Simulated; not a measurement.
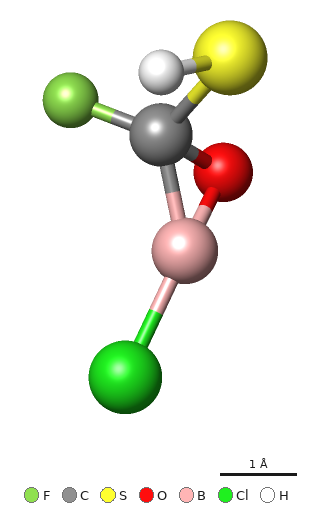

Starting structure of CHBClFOS (coarse preliminary run). The picture is a ball-and-stick view, seen from a free direction.

The start comes from a force field.

Method: RKS PBE-D4/def2-SVP.

Input
```yaml
crystal:
  periodic: [false, false, false]
  atoms:
    - {symbol: F, position_ang: [-1.554800, -0.539900, -0.283100]}
    - {symbol: C, position_ang: [-0.318200, -0.366400, 0.184400]}
    - {symbol: S, position_ang: [0.862200, -1.675600, -0.147400]}
    - {symbol: O, position_ang: [-0.207000, 0.091300, 1.471900]}
    - {symbol: B, position_ang: [0.229700, 1.071200, 0.453500]}
    - {symbol: Cl, position_ang: [0.173900, 2.807400, -0.205800]}
    - {symbol: H, position_ang: [0.875600, -1.456000, -1.519200]}
basis:
  gaussian: {orbitals: def2-SVP}
hamiltonian: {xc: pbe, dispersion: d4}
relax: {f_tol: 0.03, max_steps: 200}
```

Command:
```bash
dft run in.yaml --threads 4 --pin off --events-out ev --progress --plain --max-ram 10444MiB
```

Q: What does the optimiser find from here?

A: After 7 geometry steps the energy has fallen by 102.1 kJ/mol. Largest force component: 3.2 eV/Å at the start, 0.023 eV/Å at the end. The atom that moves furthest after the best rigid fit is Cl6 (0.31 Å). By element the largest moves are Cl 0.31 Å, B 0.26 Å, O 0.24 Å, F 0.22 Å, C 0.14 Å, H 0.13 Å. Near-neighbour distances that change, for instance: B5–Cl6 1.858 → 1.724 Å, C2–O4 1.371 → 1.499 Å, O4–B5 1.479 → 1.352 Å, C2–B5 1.562 → 1.523 Å. Bond angles that change, for instance: C2–B5–Cl6 142.0° → 159.8°, O4–B5–Cl6 148.7° → 137.6°, C2–B5–O4 53.5° → 62.5°. Among other motions, torsion angles change about O4–B5 by about 45°. The run took of the order of 80 core-seconds on a shared host.

Final geometry:

```xyz
7

F    -1.5798   -0.7399   -0.1875
C    -0.3087   -0.3329    0.0492
S     0.9137   -1.6465   -0.1633
O    -0.1821    0.3147    1.3951
B     0.0034    1.1300    0.3332
Cl    0.3454    2.7961    0.0518
H     0.8695   -1.5894   -1.5242
```

The end point in the same view:

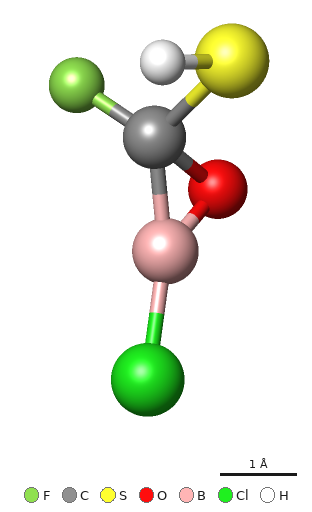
